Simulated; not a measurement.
Single-point calculation of InHBrClO

InHBrClO, multiplicity 3, SMILES [OH][In]([Cl])[Br], computed with B2PLYP/3-21G, UKS.

The geometry is that of the parent species in another charge or spin state. The geometry comes from this level: PBE0-D4/def2-TZVP.

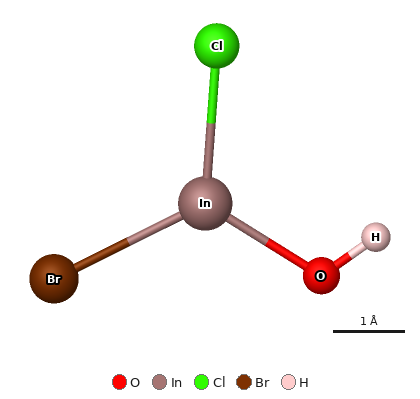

*The input geometry (ball-and-stick view, seen at a tilt). Sticks mark near contacts.*

Bond lengths as drawn: Br–In 2.43 Å, Cl–In 2.31 Å, H–O 0.96 Å and In–O 1.96 Å.

## Input
```yaml
crystal:
  periodic: [false, false, false]
  atoms:
    - {symbol: O, position_ang: [-0.257200, 1.542400, 0.012700]}
    - {symbol: In, position_ang: [-0.101800, -0.408900, -0.122800]}
    - {symbol: Cl, position_ang: [1.719700, -1.431600, 0.864100]}
    - {symbol: Br, position_ang: [-1.787800, -1.699000, -1.298800]}
    - {symbol: H, position_ang: [0.477100, 1.923400, 0.503400]}
basis:
  gaussian: {orbitals: 3-21G.json}
magnetization: {spin_polarized: true, initial_magnetization: 2}
hamiltonian: {xc: {name: B2PLYP}}
```

Machine: 1 thread of Intel Xeon (Sapphire Rapids), 64 GiB of memory available, shared host.

Launch command:
```bash
dft run molecule.yaml --threads 1 --pin off --max-ram 2610MiB --events-out events.jsonl --progress --plain --runs-dir runs
```

## What the program printed
```
Functional definition: B2PLYP
  name "B2PLYP"
  parameter a = 0.53
  parameter c = 0.27
  exchange = (1 - a)*b88_x + a*exact_x
  correlation = (1 - c)*lyp_c + c*(mp2_os + mp2_ss)
845 factors; integrals over basis functions are off by at most 4.0e-4 eV
mean field evaluation 1: about -239761.0045 eV, gradient 3.5e1 eV
mean field evaluation 2: about -239761.0161 eV, gradient 3.5e1 eV
mean field evaluation 4: about -239765.3951 eV, gradient 1.2e1 eV
mean field evaluation 8: about -239766.3011 eV, gradient 2.2e-1 eV
mean field evaluation 16: about -239766.3529 eV, gradient 1.6e0 eV
mean field evaluation 32: about -239766.8585 eV, gradient 9.7e-1 eV
mean field evaluation 64: about -239766.0755 eV, gradient 2.5e0 eV
mean field -239766.90766408 eV, -8811.2713368077 hartree, gradient 2.0e-6 eV, S^2 2.004736; 6 other end points of the search recorded, 0 dependent functions left out
33 core orbitals not correlated: weight in the atoms' cores, before any rotation towards them, 1.000 or more for the frozen orbitals, at most 0.000 for the correlated occupied ones
reference -239766.90781920 eV, -8811.2713425085 hartree; 23, 21 occupied and 24, 26 virtual orbitals, 845 factors
second order -6.85801370 eV of doubles, -0.00000000 eV of singles
Total energy: -239768.75948290 eV, -8811.3393898943 hartree
```

## Results in brief

| quantity | value |
| --- | --- |
| outcome | converged |
| total energy | −8811.339390 hartree |
| SCF energy | −8811.271343 hartree |
| basis functions | 80 |
| ⟨S²⟩ | 2.005 |
| SCF solution under orbital rotations | stable |
| wall time | 22 s |
| peak memory | 0.47 GiB |
